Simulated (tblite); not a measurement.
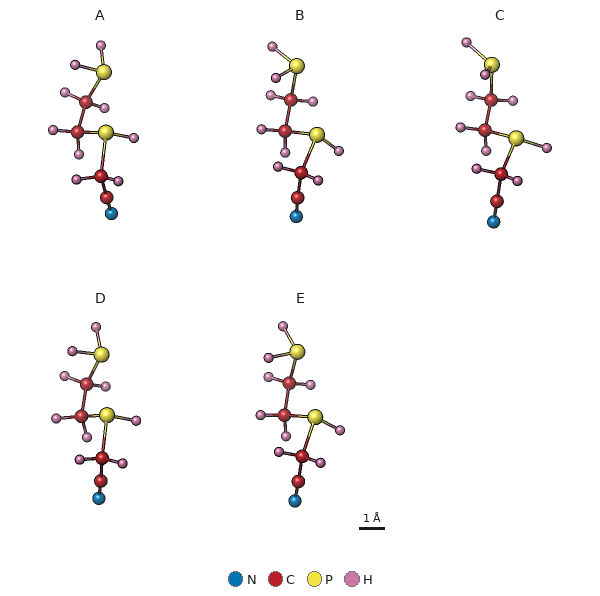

5 geometries from one relaxation of C4H9NP2, in shuffled order. A ball-and-stick model, seen from a free direction.

Level of theory: GFN2-xTB geometry optimisation, gas phase (tblite). 

**Order the frames from highest to lowest energy.**

C, B, E, D, A. They are steps 0, 24, 41, 74, 127, at +148.3 kJ/mol, +18.2 kJ/mol, +9.16 kJ/mol, +2.74 kJ/mol relative to the last. An H atom moves most after the best rigid fit: 1.47 Å. By element the largest moves are H 1.47 Å, N 0.89 Å, P 0.60 Å, C 0.49 Å. Some distances before and after: P–P 3.322 → 2.727 Å, H–P 1.467 → 1.401 Å, C–C 1.491 → 1.430 Å, C–C 1.488 → 1.526 Å. Bond angles that change, for instance: C–P–H 111.7° → 96.0°, C–P–H 110.5° → 95.6°, H–P–H 106.6° → 92.5°. Groups turn about C–C by about 25°. The energy falls by 148.3 kJ/mol in 127 geometry steps.

Time and hardware: the GFN2-xTB geometry optimisation behind this (16 atoms in its input) took 0.67 s on one thread of Arm Neoverse V2, with a peak memory of 0.18 GiB. The host was shared, so the time is rough.
